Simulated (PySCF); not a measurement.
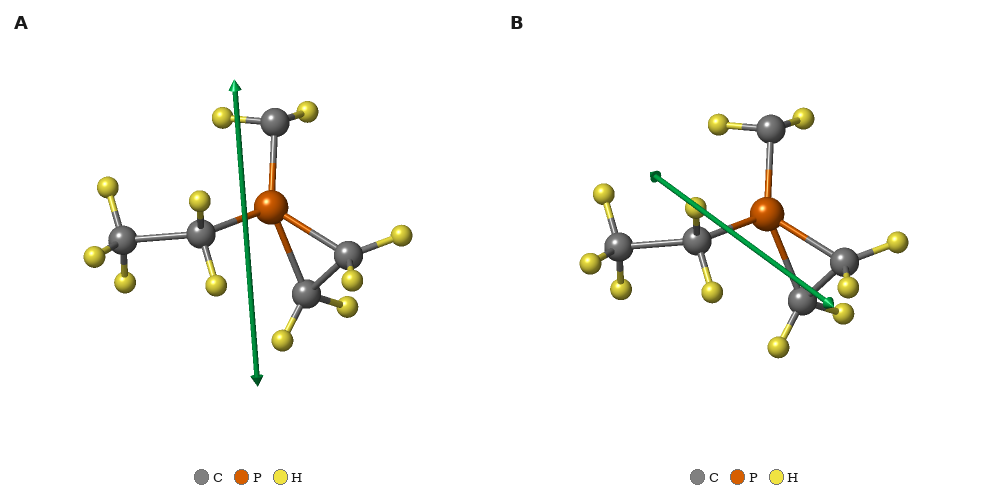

The double arrows show the directions of two transition dipoles from the ground state (lengths mean nothing). Geometry: a distorted geometry made from a computed GFN2-xTB structure, not a minimum. Properties computed with TDDFT CAM-B3LYP/def2-SVPD, vertical, gas phase, core orbitals frozen in the response (PySCF 2.14.0).

Question: One belongs to singlet state 1 and one to singlet state 2. Which is which?

Answer: A: state 1, 4.91 eV (252 nm), oscillator strength 0.14, mainly HOMO → LUMO (weight 0.83).
B: state 2, 5.72 eV (217 nm), oscillator strength 0.016, mainly HOMO → LUMO+1 (weight 0.75).

The TDDFT CAM-B3LYP/def2-SVPD run behind this (17 atoms in its input) took 61 s (wall time) on one thread of Arm Neoverse N1, with a peak memory of 0.98 GiB. The host was shared with other jobs.
